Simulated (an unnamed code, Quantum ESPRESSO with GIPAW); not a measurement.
# ³¹P MAS NMR of Zn₅P₆O₂₀ glass, calculated

Phosphate glass of composition Zn₅P₆O₂₀, as a cell of 31 atoms that classical molecular dynamics quenched from the melt and PBE relaxed. GIPAW shieldings (PBE, Quantum ESPRESSO) of its 6 P atoms became shifts by a line fitted to 6 measured values of crystals (zero: 85 % H₃PO₄ in water), with a scatter of 0.9 ppm. The spectrum is drawn for fast spinning at 14.1 T, each atom's line broadened by 4 ppm. The legend counts the atoms of each kind, Qⁿ having n bridging oxygens.

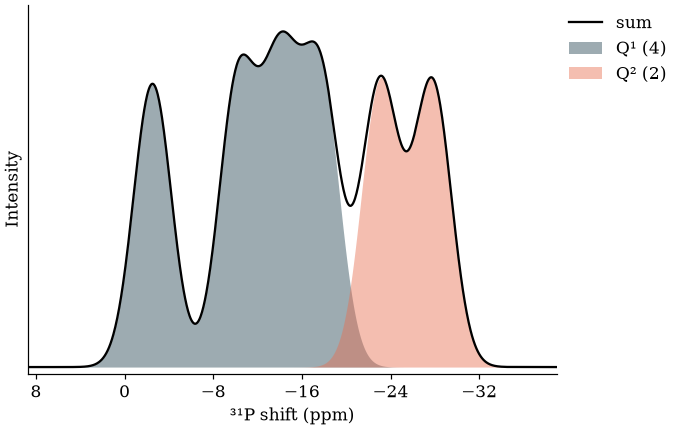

On average the isotropic shift is −11.1 ppm for Q¹ and −25.4 ppm for Q². Each atom has its own shift. A real glass has so many that they merge into a smooth band; with 6 atoms single humps mean little. With so few atoms and so fast a quench the model tells how the surroundings show in the spectrum, not how common each is in a real glass.

Measured cost of this study's runs, whether or not they are used above (PBE, Zn5P6O20, 31 atoms, k-mesh 2×2×2), on shared hosts:

| program | run | cutoff | hardware | wall time |
| --- | --- | --- | --- | --- |
| unnamed code | cell relaxation | 420 eV | 4 threads of Arm Neoverse V1 | 7 min |
| unnamed code | SCF and fields at the nuclei | 420 eV | 4 threads of Arm Neoverse V1 | 19 s |

Each time is that of one step. Some steps read the files of earlier runs, which need not all be listed here.

[This study's Quantum ESPRESSO runs used a patched development version (8.0dev).]
